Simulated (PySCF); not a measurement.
# CH10FPSi3: what the fields show

```yaml
atoms:
  - { symbol: F, position_ang: [-0.5283, -1.9700, 1.3483] }
  - { symbol: Si, position_ang: [0.0098, -1.0338, 0.1378] }
  - { symbol: C, position_ang: [-1.1379, 0.4763, 0.0514] }
  - { symbol: Si, position_ang: [-3.0070, 0.1066, 0.1252] }
  - { symbol: Si, position_ang: [2.1895, -0.5096, 0.7114] }
  - { symbol: P, position_ang: [3.0282, 0.9000, -0.8228] }
  - { symbol: H, position_ang: [-0.1960, -1.9038, -1.0194] }
  - { symbol: H, position_ang: [-0.8952, 1.1565, 0.8702] }
  - { symbol: H, position_ang: [-0.9200, 1.0262, -0.8649] }
  - { symbol: H, position_ang: [-3.7273, 1.3839, 0.0698] }
  - { symbol: H, position_ang: [-3.3232, -0.5768, 1.3775] }
  - { symbol: H, position_ang: [-3.3849, -0.7209, -1.0217] }
  - { symbol: H, position_ang: [3.1160, -1.6512, 0.6962] }
  - { symbol: H, position_ang: [2.3260, 0.0731, 2.0593] }
  - { symbol: H, position_ang: [2.3118, 1.9993, -0.3887] }
  - { symbol: H, position_ang: [4.1310, 1.2533, -0.0734] }
```

Geometry: GFN2-xTB.

These are results of PySCF, B3LYP/def2-SVPD, SCF density, gas phase, not measurements.

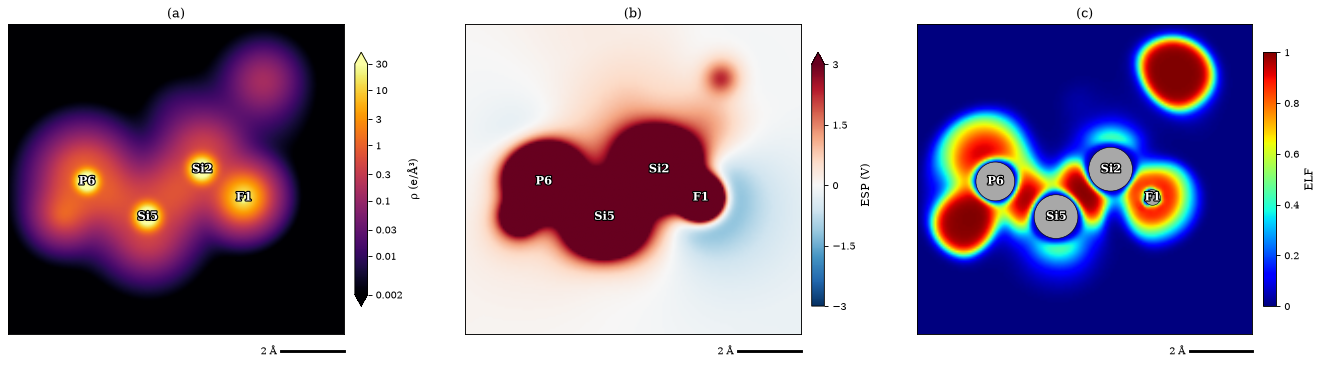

Figure 1. (a) total electron density; (b) electrostatic potential; (c) electron localisation function on the plane of atoms Si2, Si5 and P6. Grey discs cover the atomic cores in the ELF map.

Q: What do the fields say about this system?

A: Atoms in the plane: F, Si and P.
Si–F (1.62 Å): ρ at the midpoint is about 1 e/Å³; the ELF peaks at about 0.85 in the valence shell of F, 0.6 Å from its nucleus, and is about 0.50 at the midpoint.
Si–P (2.25 Å): the density is about 0.73 e/Å³ at the midpoint; the ELF peaks at about 0.95 between the atoms, as expected for localised, covalent bonding.
Si–Si (2.31 Å): ρ is about 0.69 e/Å³ halfway; the ELF peaks at about 1 between the atoms; localised, covalent bonding.
The ELF also peaks beside F1 and P6, away from the bonds: lone-pair regions.
In this plane, outside the dense part of the molecule, the potential is most negative (−1.2 V) near F1.

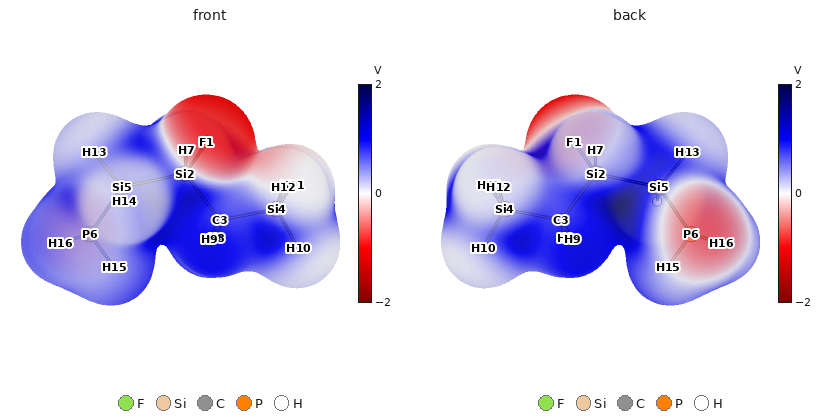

Figure 2. The molecular electrostatic potential painted on the density surface at 0.002 e/bohr³, seen from the front and from behind; red is negative and blue positive.

Q: Which sites attract a positive test charge, and which a negative one?

A: A positive charge is drawn to the negative regions and a negative charge to the positive ones. The most negative region (about −1.1 V, or −25 kcal/mol for a unit charge) lies over F1, the most positive (about +1.7 V, or +39 kcal/mol for a unit charge) over Si2.

Q: How polar is the molecule by this calculation?

A: Its dipole moment is 1.67 D.

Time and hardware: the TDDFT B3LYP/def2-SVPD run behind this (16 atoms in its input) took 38 s (wall time) on one thread of Arm Neoverse V2, with a peak memory of 0.89 GiB. The host was shared with other jobs.
